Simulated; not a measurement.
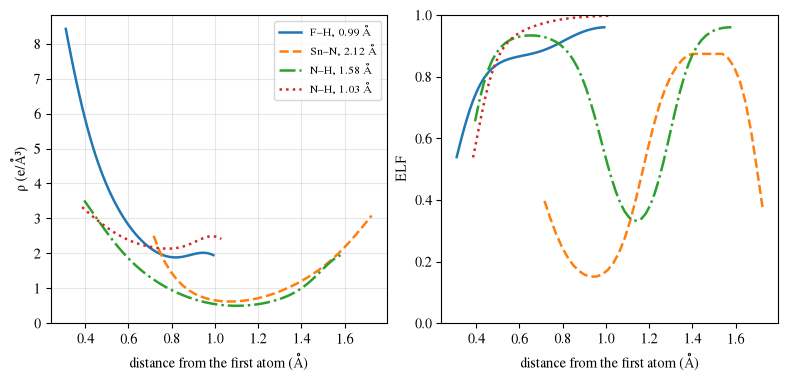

Figure. H₅NSn···HF. Electron density and electron localisation function along straight lines between neighbouring atoms. The curves leave out the atomic cores.

Core potentials replace the inner electrons of Sn.

Method: RKS PBE-D4/def2-SVP.

```json
{"atom": "Sn", "x (Å)": "-0.5449", "y (Å)": "0.9342", "z (Å)": "-0.0909"}
{"atom": "F", "x (Å)": "1.6428", "y (Å)": "-0.5689", "z (Å)": "-1.3742"}
{"atom": "H", "x (Å)": "-1.1310", "y (Å)": "0.7054", "z (Å)": "-1.6867"}
{"atom": "H", "x (Å)": "-1.8455", "y (Å)": "1.4402", "z (Å)": "0.9506"}
{"atom": "H", "x (Å)": "0.7899", "y (Å)": "1.9973", "z (Å)": "0.0840"}
{"atom": "H", "x (Å)": "1.1774", "y (Å)": "-0.9554", "z (Å)": "-0.5873"}
{"atom": "N", "x (Å)": "0.1146", "y (Å)": "-0.9672", "z (Å)": "0.5824"}
{"atom": "H", "x (Å)": "-0.6478", "y (Å)": "-1.6586", "z (Å)": "0.5654"}
{"atom": "H", "x (Å)": "0.4444", "y (Å)": "-0.9271", "z (Å)": "1.5568"}
```

Compare the contacts.

Answer. F–H (0.99 Å): ρ at the midpoint is about 4 e/Å³; the ELF climbs to about 0.95 towards the hydrogen, as it does in any bond to H: an ordinary covalent bond to hydrogen.
Sn–N (2.12 Å): the density is about 0.62 e/Å³ at the midpoint; the ELF peaks at about 0.85 in the valence shell of N, 0.7 Å from its nucleus, and drops to about 0.15 between the two atoms.
N7···H6 (1.58 Å): the density falls to about 0.5 e/Å³ on the way; the ELF dips to about 0.35 between them; by its geometry a hydrogen bond between the two molecules, with no shared pair.
N–H (1.03 Å): ρ at the midpoint is about 2.7 e/Å³; the ELF climbs to about 1 towards the hydrogen; an ordinary covalent bond to hydrogen.

The PBE-D4/def2-SVP relaxation behind this (9 atoms in its input) took 11 s (wall time) on 2 threads of Arm Neoverse V1, with a peak memory of 0.14 GiB. Launch command: `dft run input.yaml --threads 2 --pin off --max-ram 3072MiB --backend cpu --events-out ev --progress --plain --runs-dir out`. The host was shared, and the program was a development build.
